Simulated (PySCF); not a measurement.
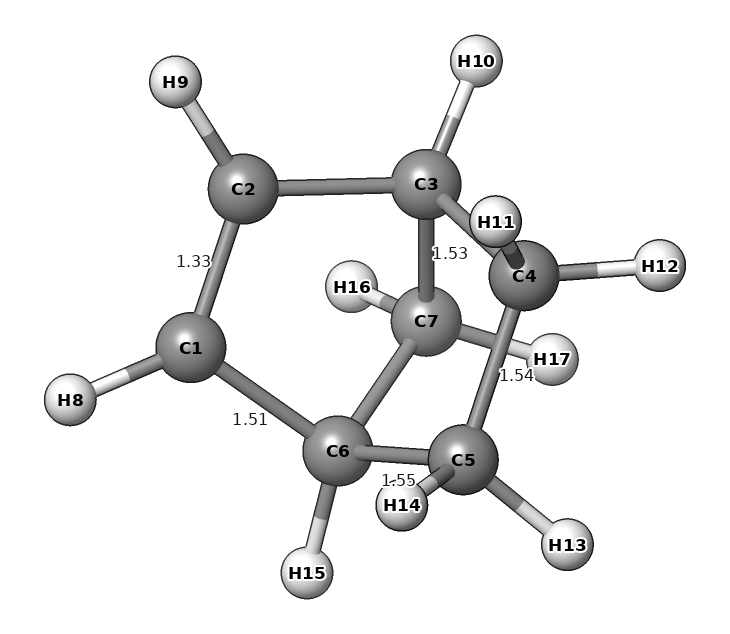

Bond lengths are marked in Å; every bond is drawn as one stick. The computed structure is the end point of a GFN2-xTB optimisation. No frequency run is at hand to confirm it as a minimum.

**Which of the marked bonds are single, double, triple or aromatic?**

C1–C2 double; C1–C6 single; C3–C7 single; C4–C5 single; C5–C6 single.

**Write the SMILES.**

C1=C[C@H]2CC[C@@H]1C2

Cost: the PBE0/pcSseg-1 NMR shielding run behind this (17 atoms in its input) needed 19 s on one thread (processor not recorded).
